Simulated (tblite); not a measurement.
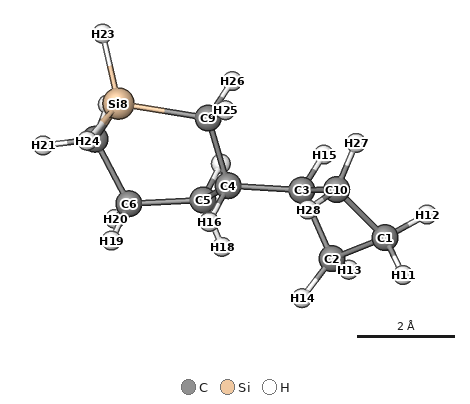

*The input geometry (ball-and-stick view, seen at a tilt; atoms are numbered from 1 in the order of the input).*

Bond lengths as drawn: C–C 1.53 to 1.57 Å, C–H 1.08 to 1.11 Å, C–Si 1.88 to 1.89 Å and H–Si 1.49 Å.

## Geometry relaxation, with input and output: C9H18Si (part 1 of 3)

- system: C9H18Si
- method: GFN2-xTB geometry optimisation, gas phase (tblite 0.8.0)

It belongs to a series of runs on one base structure; here: H on C replaced by cBu.

Input
```
{"job": {"kind": "relax", "xc": "GFN2-xTB", "basis": "xTB"}, "charge": 0, "multiplicity": 1}
C     -3.459200    -0.366600     0.450700
C     -2.272300    -1.293200     0.192700
C     -1.340000    -0.109900     0.604000
C     -0.023600     0.043500    -0.165100
C      0.917000    -1.128400     0.251600
C      2.223700    -1.166200    -0.562000
C      3.140800     0.046100    -0.316300
Si     2.288000     1.692200    -0.620900
C      0.591800     1.418200     0.157500
C     -2.524400     0.812200     0.153400
H     -4.316400    -0.484000    -0.231800
H     -3.838100    -0.384600     1.486000
H     -2.217100    -2.175500     0.859700
H     -2.166800    -1.618300    -0.844500
H     -1.199200    -0.051900     1.692000
H     -0.217000    -0.032900    -1.224300
H      1.144000    -1.072800     1.320800
H      0.399000    -2.086200     0.085600
H      1.992500    -1.243100    -1.622600
H      2.783700    -2.074600    -0.285800
H      4.027400    -0.025500    -0.941500
H      3.482300     0.026900     0.729800
H      3.013700     2.826500     0.018400
H      2.126300     1.903900    -2.086300
H     -0.084800     2.221500    -0.179500
H      0.679700     1.538700     1.248000
H     -2.675400     1.716200     0.751600
H     -2.496400     1.095200    -0.906900
```

The first line tells a small driver script what to run in tblite; the rest is the geometry in Å.

Command:
```bash
OMP_NUM_THREADS=1 python <driver script> task.json out
```

The program's output
```
step      E/eV     max force
  0    -820.92980    1.631
  1    -821.03449    0.687
  2    -821.06705    0.493
  3    -821.09772    0.259
  4    -821.10361    0.169
  5    -821.11100    0.189
  6    -821.11673    0.159
  7    -821.12229    0.152
  8    -821.12523    0.094
  9    -821.12715    0.087
 10    -821.12867    0.086
 11    -821.13020    0.087
 12    -821.13165    0.102
 13    -821.13322    0.114
 14    -821.13514    0.130
 15    -821.13729    0.124
 16    -821.13927    0.096
 17    -821.14088    0.078
 18    -821.14229    0.112
 19    -821.14371    0.123
 20    -821.14511    0.097
 21    -821.14631    0.077
 22    -821.14731    0.069
 23    -821.14826    0.093
 24    -821.14920    0.088
 25    -821.15012    0.072
 26    -821.15110    0.066
 27    -821.15231    0.076
 28    -821.15384    0.112
 29    -821.15552    0.106
 30    -821.15693    0.080
 31    -821.15791    0.071
 32    -821.15875    0.069
 33    -821.15950    0.048
 34    -821.16010    0.060
 35    -821.16062    0.053
 36    -821.16113    0.052
 37    -821.16163    0.053
 38    -821.16209    0.043
 39    -821.16250    0.040
 40    -821.16290    0.051
 41    -821.16332    0.053
 42    -821.16373    0.045
 43    -821.16405    0.043
 44    -821.16428    0.032
 45    -821.16449    0.041
 46    -821.16470    0.035
 47    -821.16490    0.031
 48    -821.16512    0.032
 49    -821.16537    0.032
 50    -821.16563    0.038
 51    -821.16588    0.037
 52    -821.16612    0.030
 53    -821.16638    0.040
 54    -821.16663    0.040
 55    -821.16693    0.042
 56    -821.16720    0.034
 57    -821.16742    0.035
 58    -821.16758    0.031
 59    -821.16773    0.032
 60    -821.16788    0.034
 61    -821.16804    0.025
 62    -821.16819    0.029
 63    -821.16834    0.027
 64    -821.16850    0.028
 65    -821.16867    0.035
 66    -821.16887    0.044
 67    -821.16905    0.034
 68    -821.16920    0.021
 69    -821.16929    0.018
 70    -821.16935    0.021
 71    -821.16940    0.020
 72    -821.16946    0.020
 73    -821.16954    0.022
 74    -821.16963    0.021
 75    -821.16972    0.022
 76    -821.16981    0.016
 77    -821.16991    0.018
 78    -821.16999    0.016
 79    -821.17006    0.018
 80    -821.17012    0.014
 81    -821.17019    0.016
 82    -821.17026    0.019
 83    -821.17033    0.016
 84    -821.17040    0.014
 85    -821.17046    0.012
 86    -821.17050    0.012
 87    -821.17053    0.009
```

Trajectory as extended XYZ (Å, eV, eV/Å), 18 of the 88 frames kept, from step=0 to step=87
```
28
Properties=species:S:1:pos:R:3:forces:R:3 step=0 energy=-820.92980
C    -3.4592   -0.3666    0.4507   -0.6480   0.0720  -0.8260
C    -2.2723   -1.2932    0.1927    0.3730  -0.5380   1.4940
C    -1.3400   -0.1099    0.6040   -0.6500   0.1440  -1.4540
C    -0.0236    0.0435   -0.1651    0.4580  -0.2910   1.3060
C     0.9170   -1.1284    0.2516    0.0400   0.2470  -0.5010
C     2.2237   -1.1662   -0.5620    0.2440   0.0710   0.4300
C     3.1408    0.0461   -0.3163    0.0470  -0.3210   0.3460
Si    2.2880    1.6922   -0.6209   -0.0350   0.3880  -0.4000
C     0.5918    1.4182    0.1575   -0.3530   0.2670   0.1300
C    -2.5244    0.8122    0.1534    0.2700   0.2550   0.8970
H    -4.3164   -0.4840   -0.2318    0.1970   0.0410   0.2420
H    -3.8381   -0.3846    1.4860    0.3580  -0.0050  -0.4370
H    -2.2171   -2.1755    0.8597    0.0010   0.2420  -0.4080
H    -2.1668   -1.6183   -0.8445    0.0050   0.2740   0.2160
H    -1.1992   -0.0519    1.6920    0.0080  -0.0950  -0.3890
H    -0.2170   -0.0329   -1.2243   -0.0660   0.0090  -0.3910
H     1.1440   -1.0728    1.3208    0.0050   0.1580  -0.1190
H     0.3990   -2.0862    0.0856    0.0120   0.3190   0.0180
H     1.9925   -1.2431   -1.6226   -0.0770   0.0680  -0.0860
H     2.7837   -2.0746   -0.2858   -0.1820   0.1420  -0.0680
H     4.0274   -0.0255   -0.9415    0.1060  -0.1950   0.0100
H     3.4823    0.0269    0.7298   -0.0170  -0.1280  -0.2530
H     3.0137    2.8265    0.0184   -0.1920  -0.2980  -0.2150
H     2.1263    1.9039   -2.0863    0.0840   0.0430   0.3060
H    -0.0848    2.2215   -0.1795    0.0490  -0.3740   0.1510
H     0.6797    1.5387    1.2480   -0.1180  -0.1440  -0.2370
H    -2.6754    1.7162    0.7516   -0.0060  -0.0620  -0.1030
H    -2.4964    1.0952   -0.9069    0.0850  -0.2880   0.3410
28
Properties=species:S:1:pos:R:3:forces:R:3 step=5 energy=-821.11100
C    -3.4680   -0.3642    0.4230   -0.0580  -0.0070   0.0210
C    -2.2703   -1.3003    0.2340    0.0480  -0.0470   0.0170
C    -1.3528   -0.1084    0.5654   -0.0730   0.0000   0.0170
C    -0.0137    0.0415   -0.1493    0.0100  -0.0210   0.0470
C     0.9250   -1.1100    0.2422   -0.0060   0.0460   0.0040
C     2.2303   -1.1570   -0.5550   -0.0030   0.0030   0.0240
C     3.1474    0.0419   -0.3095    0.0550  -0.1140   0.0540
Si    2.2768    1.6885   -0.6333   -0.0140  -0.0070  -0.0600
C     0.5824    1.4186    0.1637   -0.0900   0.0540   0.0590
C    -2.5232    0.8178    0.1801    0.0460   0.0140  -0.0120
H    -4.3217   -0.4834   -0.2422    0.0650   0.0100  -0.0470
H    -3.8161   -0.3831    1.4523   -0.0810   0.0060   0.0590
H    -2.2115   -2.1874    0.8637   -0.0040   0.0740   0.0330
H    -2.1649   -1.5945   -0.8059    0.0300  -0.0690  -0.1050
H    -1.1995   -0.0599    1.6420    0.0970   0.0040   0.1580
H    -0.2036   -0.0273   -1.2224    0.0520   0.0260  -0.1800
H     1.1501   -1.0531    1.3100    0.0370   0.1060   0.0100
H     0.3971   -2.0551    0.0811   -0.0170   0.0510  -0.0110
H     1.9908   -1.2292   -1.6177   -0.0060   0.0670  -0.0470
H     2.7691   -2.0725   -0.2862   -0.0510   0.0090  -0.0060
H     4.0350   -0.0512   -0.9342    0.0550  -0.0700   0.0110
H     3.4893    0.0121    0.7270    0.0270  -0.0290   0.0040
H     2.9977    2.8039   -0.0031   -0.0330  -0.0270  -0.0490
H     2.1337    1.9146   -2.0777    0.0100   0.0310  -0.0090
H    -0.1070    2.1957   -0.1694   -0.0910  -0.0540   0.0400
H     0.6692    1.5297    1.2474   -0.0360  -0.0440  -0.0020
H    -2.6759    1.7247    0.7638    0.0070  -0.0720   0.0340
H    -2.4867    1.0747   -0.8757    0.0230   0.0620  -0.0620
28
Properties=species:S:1:pos:R:3:forces:R:3 step=10 energy=-821.12867
C    -3.4693   -0.3654    0.4210    0.0340  -0.0070  -0.0210
C    -2.2681   -1.3030    0.2365   -0.0070   0.0100  -0.0110
C    -1.3531   -0.1106    0.5681    0.0840  -0.0110  -0.0140
C    -0.0169    0.0440   -0.1557    0.0070   0.0390  -0.0520
C     0.9264   -1.0956    0.2419   -0.0130   0.0040  -0.0090
C     2.2284   -1.1539   -0.5560   -0.0040   0.0030  -0.0230
C     3.1584    0.0304   -0.3042   -0.0130   0.0510  -0.0170
Si    2.2685    1.6754   -0.6408   -0.0010  -0.0390   0.0650
C     0.5690    1.4212    0.1678    0.0240  -0.0160  -0.0420
C    -2.5201    0.8160    0.1821    0.0020  -0.0050   0.0160
H    -4.3100   -0.4817   -0.2588    0.0050  -0.0060  -0.0340
H    -3.8309   -0.3815    1.4487   -0.0330  -0.0090  -0.0500
H    -2.2104   -2.1793    0.8772   -0.0050  -0.0170   0.0280
H    -2.1575   -1.6041   -0.8054    0.0040  -0.0340   0.0490
H    -1.1797   -0.0620    1.6485    0.0030  -0.0060  -0.0590
H    -0.1860   -0.0181   -1.2399   -0.0380   0.0020   0.0690
H     1.1596   -1.0204    1.3073   -0.0060   0.0320  -0.0050
H     0.3931   -2.0360    0.0821    0.0040  -0.0380   0.0670
H     1.9902   -1.2080   -1.6215   -0.0030   0.0080  -0.0030
H     2.7518   -2.0767   -0.2891   -0.0180  -0.0450  -0.0370
H     4.0486   -0.0767   -0.9264   -0.0160   0.0040   0.0230
H     3.4997   -0.0006    0.7325   -0.0080  -0.0040   0.0000
H     2.9862    2.7931   -0.0207    0.0120   0.0310   0.0100
H     2.1369    1.9236   -2.0813   -0.0180  -0.0300  -0.0310
H    -0.1401    2.1828   -0.1562    0.0100   0.0440   0.0180
H     0.6569    1.5180    1.2524   -0.0030  -0.0030  -0.0080
H    -2.6742    1.7125    0.7773   -0.0040   0.0180   0.0350
H    -2.4781    1.0842   -0.8733    0.0030   0.0250   0.0330
28
Properties=species:S:1:pos:R:3:forces:R:3 step=15 energy=-821.13729
C    -3.4631   -0.3676    0.4087   -0.0410   0.0060  -0.0220
C    -2.2614   -1.3072    0.2414   -0.0140  -0.0140   0.0300
C    -1.3426   -0.1130    0.5626   -0.1190   0.0160   0.0290
C    -0.0156    0.0497   -0.1671   -0.0470  -0.0520   0.0330
C     0.9261   -1.0879    0.2392    0.0150   0.0070   0.0190
C     2.2245   -1.1550   -0.5634   -0.0160  -0.0070   0.0000
C     3.1586    0.0262   -0.3007   -0.0100  -0.0560   0.0180
Si    2.2681    1.6705   -0.6362    0.0240   0.0640  -0.0740
C     0.5651    1.4260    0.1623   -0.0030  -0.0040   0.0410
C    -2.5127    0.8174    0.1918   -0.0340   0.0060   0.0010
H    -4.2924   -0.4826   -0.2868    0.0430   0.0060  -0.0550
H    -3.8569   -0.3865    1.4243    0.0250  -0.0170  -0.0160
H    -2.2124   -2.1747    0.8975    0.0130   0.0300   0.0150
H    -2.1498   -1.6325   -0.7916    0.0190  -0.0110  -0.0010
H    -1.1600   -0.0664    1.6381    0.0100  -0.0050   0.0610
H    -0.1969   -0.0121   -1.2437    0.0020  -0.0130  -0.0990
H     1.1635   -0.9831    1.3014    0.0350   0.0050   0.0030
H     0.3946   -2.0370    0.1166    0.0130   0.0530  -0.0030
H     1.9868   -1.1913   -1.6293   -0.0300  -0.0050  -0.0120
H     2.7319   -2.0929   -0.3119    0.0250   0.0490  -0.0200
H     4.0524   -0.0858   -0.9150    0.0000   0.0350  -0.0300
H     3.4992   -0.0094    0.7361   -0.0390  -0.0090   0.0190
H     2.9834    2.7989   -0.0267   -0.0030  -0.0180  -0.0020
H     2.1304    1.9091   -2.0838    0.0030  -0.0410   0.0610
H    -0.1478    2.1945   -0.1416    0.0660  -0.0130  -0.0460
H     0.6496    1.5084    1.2482    0.0350   0.0070   0.0200
H    -2.6726    1.7053    0.8017    0.0220  -0.0410   0.0170
H    -2.4712    1.1064   -0.8578    0.0080   0.0220   0.0130
28
Properties=species:S:1:pos:R:3:forces:R:3 step=20 energy=-821.14511
C    -3.4657   -0.3708    0.3896    0.0090  -0.0090  -0.0100
C    -2.2616   -1.3115    0.2499    0.0290   0.0000  -0.0080
C    -1.3480   -0.1138    0.5671    0.0770  -0.0070  -0.0010
C    -0.0254    0.0496   -0.1741    0.0580   0.0300   0.0210
C     0.9265   -1.0772    0.2410    0.0060  -0.0120   0.0000
C     2.2162   -1.1531   -0.5740    0.0010   0.0230  -0.0140
C     3.1552    0.0203   -0.2979    0.0010   0.0290  -0.0200
Si    2.2711    1.6693   -0.6358   -0.0180  -0.0490   0.0390
C     0.5661    1.4229    0.1618    0.0150   0.0060  -0.0140
C    -2.5154    0.8180    0.2019    0.0360   0.0070   0.0100
H    -4.2686   -0.4825   -0.3342   -0.0310  -0.0050  -0.0250
H    -3.8779   -0.3973    1.3961   -0.0610  -0.0090  -0.0090
H    -2.2122   -2.1635    0.9241   -0.0280  -0.0070   0.0300
H    -2.1357   -1.6608   -0.7737    0.0190   0.0120  -0.0050
H    -1.1456   -0.0713    1.6413   -0.0480   0.0100  -0.0010
H    -0.2058   -0.0118   -1.2563    0.0150  -0.0090   0.0950
H     1.1793   -0.9477    1.2970    0.0170  -0.0050  -0.0020
H     0.3979   -2.0285    0.1480   -0.0180  -0.0210  -0.0250
H     1.9716   -1.1782   -1.6389   -0.0280   0.0110  -0.0010
H     2.7232   -2.0949   -0.3388    0.0040   0.0290   0.0120
H     4.0517   -0.0825   -0.9108   -0.0010  -0.0050   0.0130
H     3.4837   -0.0216    0.7432   -0.0120  -0.0180  -0.0240
H     2.9827    2.8015   -0.0313    0.0040  -0.0130  -0.0060
H     2.1245    1.8831   -2.0797    0.0090   0.0070  -0.0510
H    -0.1320    2.2028   -0.1441   -0.0010  -0.0120  -0.0200
H     0.6549    1.5021    1.2485   -0.0030  -0.0030  -0.0190
H    -2.6684    1.6899    0.8328   -0.0480   0.0120   0.0350
H    -2.4630    1.1349   -0.8386   -0.0020   0.0060  -0.0030
28
Properties=species:S:1:pos:R:3:forces:R:3 step=26 energy=-821.15110
C    -3.4647   -0.3745    0.3690   -0.0060  -0.0060  -0.0070
C    -2.2543   -1.3143    0.2576   -0.0340   0.0310   0.0020
C    -1.3439   -0.1127    0.5773   -0.0160   0.0030   0.0320
C    -0.0201    0.0516   -0.1632   -0.0540   0.0120  -0.0060
C     0.9322   -1.0742    0.2461   -0.0190   0.0180   0.0030
C     2.2091   -1.1471   -0.5869    0.0090  -0.0060   0.0080
C     3.1526    0.0186   -0.3028    0.0130   0.0230  -0.0120
Si    2.2730    1.6650   -0.6414   -0.0070  -0.0090   0.0120
C     0.5717    1.4254    0.1610   -0.0120  -0.0200  -0.0100
C    -2.5129    0.8207    0.2145   -0.0410  -0.0250   0.0060
H    -4.2495   -0.4833   -0.3773    0.0380  -0.0010  -0.0300
H    -3.9170   -0.4100    1.3594    0.0110   0.0010  -0.0240
H    -2.2231   -2.1531    0.9516    0.0080   0.0110  -0.0440
H    -2.1132   -1.6783   -0.7602    0.0170   0.0070   0.0540
H    -1.1522   -0.0702    1.6529    0.0140   0.0060   0.0120
H    -0.2058   -0.0162   -1.2420   -0.0010   0.0000   0.0130
H     1.2012   -0.9321    1.2962    0.0000  -0.0650   0.0130
H     0.3979   -2.0239    0.1603    0.0250  -0.0020   0.0140
H     1.9476   -1.1630   -1.6482    0.0140  -0.0060   0.0130
H     2.7211   -2.0853   -0.3571   -0.0010  -0.0560  -0.0340
H     4.0551   -0.0822   -0.9059    0.0050  -0.0250  -0.0090
H     3.4683   -0.0375    0.7408    0.0160   0.0210  -0.0030
H     2.9840    2.7957   -0.0382    0.0210   0.0200  -0.0050
H     2.1260    1.8649   -2.0882    0.0070   0.0200  -0.0310
H    -0.1227    2.2037   -0.1563   -0.0230  -0.0070   0.0250
H     0.6584    1.5039    1.2470    0.0020   0.0610  -0.0020
H    -2.6842    1.6751    0.8675   -0.0010  -0.0160  -0.0280
H    -2.4555    1.1606   -0.8193    0.0130   0.0100   0.0390
28
Properties=species:S:1:pos:R:3:forces:R:3 step=31 energy=-821.15791
C    -3.4673   -0.3808    0.3319   -0.0020   0.0040  -0.0140
C    -2.2493   -1.3126    0.2752    0.0180  -0.0200   0.0090
C    -1.3470   -0.1078    0.6049    0.0020  -0.0070   0.0100
C    -0.0244    0.0549   -0.1430    0.0300  -0.0240   0.0300
C     0.9387   -1.0690    0.2573    0.0060  -0.0350  -0.0020
C     2.2013   -1.1442   -0.6015   -0.0100   0.0000   0.0140
C     3.1539    0.0142   -0.3129   -0.0110  -0.0230   0.0140
Si    2.2747    1.6624   -0.6552   -0.0050  -0.0040  -0.0040
C     0.5725    1.4319    0.1590   -0.0030   0.0160   0.0070
C    -2.5194    0.8223    0.2389    0.0260   0.0080  -0.0010
H    -4.2045   -0.4863   -0.4608    0.0150  -0.0030  -0.0430
H    -3.9788   -0.4295    1.2912    0.0050  -0.0010   0.0120
H    -2.2381   -2.1404    0.9807    0.0050  -0.0130   0.0310
H    -2.0692   -1.7021   -0.7246    0.0050   0.0210  -0.0400
H    -1.1530   -0.0654    1.6794    0.0280   0.0030   0.0220
H    -0.2131   -0.0221   -1.2207   -0.0330   0.0040   0.0170
H     1.2315   -0.9380    1.3029   -0.0270   0.0190  -0.0050
H     0.4086   -2.0212    0.1858   -0.0280  -0.0210  -0.0220
H     1.9204   -1.1399   -1.6579    0.0090  -0.0030   0.0080
H     2.7098   -2.0937   -0.4027   -0.0300   0.0210   0.0010
H     4.0644   -0.0960   -0.9030   -0.0330   0.0040  -0.0340
H     3.4577   -0.0483    0.7339    0.0220   0.0430   0.0040
H     2.9939    2.7941   -0.0547   -0.0180  -0.0240  -0.0390
H     2.1326    1.8485   -2.1097    0.0010   0.0200   0.0680
H    -0.1273    2.2043   -0.1613   -0.0010   0.0060  -0.0200
H     0.6627    1.5360    1.2432    0.0250   0.0010  -0.0070
H    -2.7148    1.6520    0.9150   -0.0040   0.0080   0.0060
H    -2.4373    1.2038   -0.7771    0.0060   0.0000  -0.0190
28
Properties=species:S:1:pos:R:3:forces:R:3 step=36 energy=-821.16113
C    -3.4656   -0.3825    0.3200    0.0170  -0.0020   0.0010
C    -2.2450   -1.3135    0.2808    0.0040   0.0170  -0.0040
C    -1.3471   -0.1071    0.6195    0.0240   0.0030   0.0000
C    -0.0244    0.0527   -0.1296   -0.0080   0.0190  -0.0220
C     0.9373   -1.0759    0.2616   -0.0190   0.0160  -0.0040
C     2.1975   -1.1448   -0.6006   -0.0070  -0.0050   0.0090
C     3.1519    0.0123   -0.3146   -0.0080   0.0070  -0.0080
Si    2.2730    1.6593   -0.6574   -0.0170  -0.0140   0.0270
C     0.5725    1.4343    0.1599    0.0010  -0.0210   0.0010
C    -2.5177    0.8231    0.2444    0.0020  -0.0090   0.0010
H    -4.1865   -0.4878   -0.4892    0.0240   0.0010   0.0140
H    -3.9914   -0.4341    1.2724   -0.0020   0.0010  -0.0330
H    -2.2411   -2.1408    0.9885    0.0030   0.0060  -0.0200
H    -2.0548   -1.6967   -0.7213    0.0130  -0.0010   0.0320
H    -1.1502   -0.0622    1.6942   -0.0110  -0.0070  -0.0030
H    -0.2234   -0.0242   -1.2056   -0.0070   0.0010   0.0030
H     1.2309   -0.9487    1.3074   -0.0200  -0.0080  -0.0050
H     0.4051   -2.0274    0.1813   -0.0080   0.0180   0.0020
H     1.9159   -1.1362   -1.6572   -0.0070   0.0060   0.0190
H     2.7040   -2.0959   -0.4106    0.0010  -0.0030   0.0260
H     4.0560   -0.0991   -0.9143   -0.0190   0.0040  -0.0080
H     3.4641   -0.0369    0.7307    0.0120  -0.0180  -0.0150
H     2.9956    2.7899   -0.0683    0.0140   0.0250   0.0100
H     2.1350    1.8551   -2.1048   -0.0210   0.0130  -0.0460
H    -0.1293    2.2025   -0.1687    0.0160  -0.0150   0.0050
H     0.6713    1.5522    1.2417   -0.0120  -0.0150   0.0030
H    -2.7253    1.6482    0.9234    0.0120  -0.0070  -0.0060
H    -2.4289    1.2114   -0.7695    0.0240  -0.0120   0.0170
```

The GFN2-xTB geometry optimisation behind this (28 atoms in its input) took 1.7 s of wall time on one thread of Arm Neoverse N1, with a peak memory of 0.18 GiB. The host was shared with other jobs, which can slow a run.
